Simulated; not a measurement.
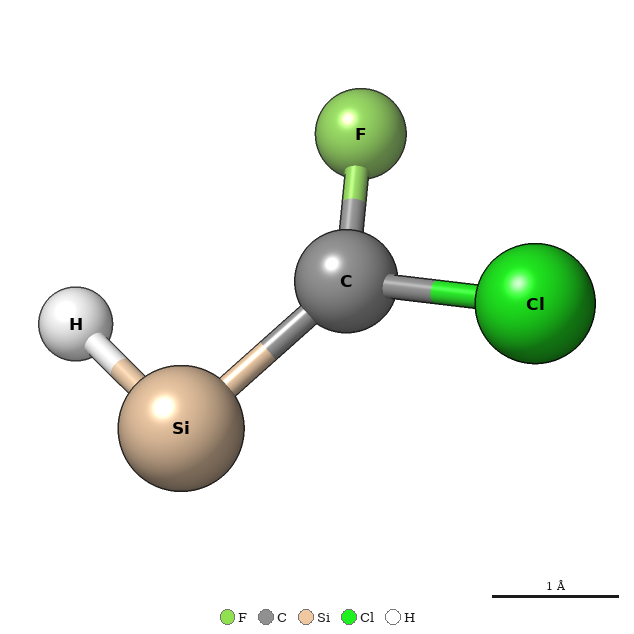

The picture comes from a calculation with the program.

Charge −1, singlet.

**What is the molecular formula?**

CHClFSi(-), 5 atoms: 1 carbon, 1 hydrogen, 1 chlorine, 1 fluorine and 1 silicon.

**Name some functional groups or characteristic bonds that it holds.**

Among them: C–F bond, C–Cl bond, Si–H bond.

**Count the bonded pairs by element.**

1 C–F, 1 C–Si, 1 C–Cl, 1 Si–H.

Run time: the PBE0-D4/def2-TZVPD relaxation behind this (5 atoms in its input) needed 33 s of wall time on 2 threads of Arm Neoverse V2. The host was shared, and the program was a development build.
